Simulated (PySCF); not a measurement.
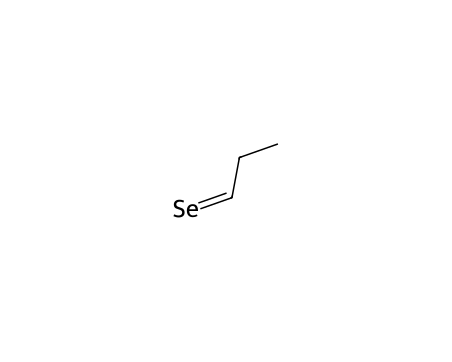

The drawing above gives the connectivity. Computed geometry: PBE0-D3(BJ)/def2-SVP optimisation. No frequency run is at hand to confirm it as a minimum.

What does the molecule look like in three dimensions?

It has 10 atoms: 3 carbon, 6 hydrogen and 1 selenium (C3H6Se). As SMILES it reads `CCC=[Se]`. It has no ring. The point group is C1. Coordination: 2 C tetrahedral; 1 C trigonal planar.

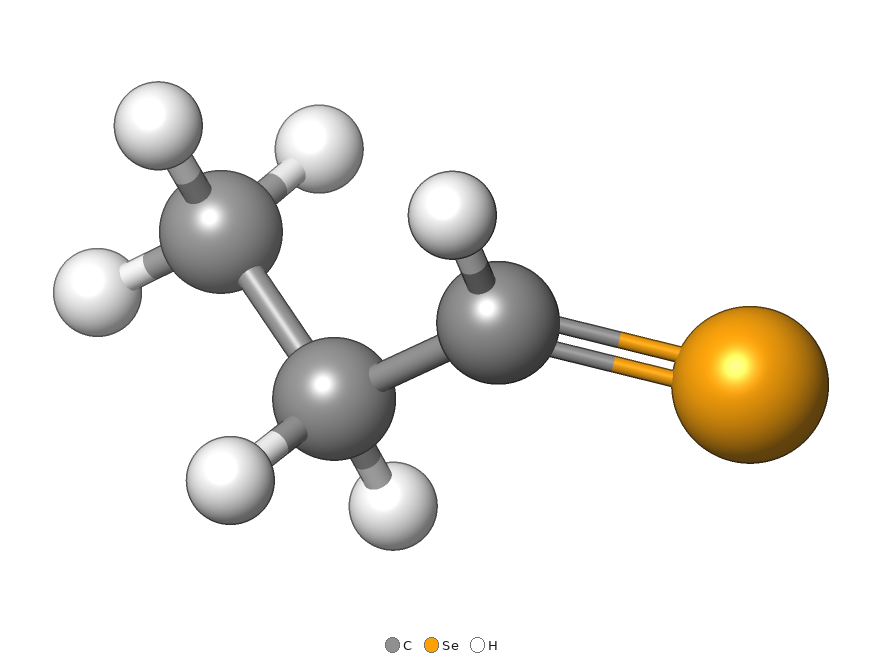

The PBE0-D3(BJ)/def2-SVP geometry optimisation behind this (10 atoms in its input) needed 62 s of wall time on one thread of Intel Xeon at 2.5 GHz, with a peak memory of 0.43 GiB. The host was shared with other jobs, which can slow a run.
